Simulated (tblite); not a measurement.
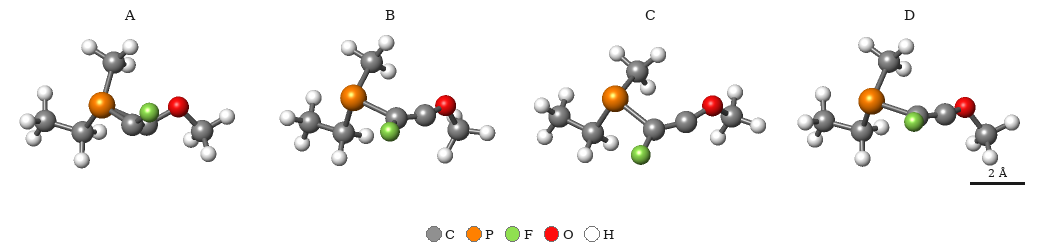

4 geometries from one relaxation of C$_{6}$H$_{11}$FOP (charge +1), in shuffled order. Style: ball-and-stick. Shown at a tilt.

Computed with GFN2-xTB geometry optimisation, gas phase in tblite. 

**Put them in the order of the run, from the start to the converged end.**

A, D, B, C. They are steps 0, 46, 136, 221, at +3.101 eV, +0.173 eV, +0.037 eV relative to the last. The atom that moves furthest after the best rigid fit is an H atom (2.01 Å). By element the largest moves are H 2.01 Å, F 1.98 Å, C 1.00 Å, O 0.73 Å, P 0.38 Å. Near-neighbour distances that change, for instance: C–P 1.840 → 2.800 Å, C–P 1.662 → 1.944 Å, C–O 1.375 → 1.233 Å, C–C 1.326 → 1.271 Å. Bonds break: C–P (1.84 → 2.80 Å). Among the angles between lasting bonds that change: P–C–C 75.1° → 119.7°, C–C–O 120.8° → 161.7°, P–C–F 130.1° → 109.1°. Among other motions, groups turn about C–O by about 70°. After 221 geometry steps the energy has fallen by 3.101 eV.
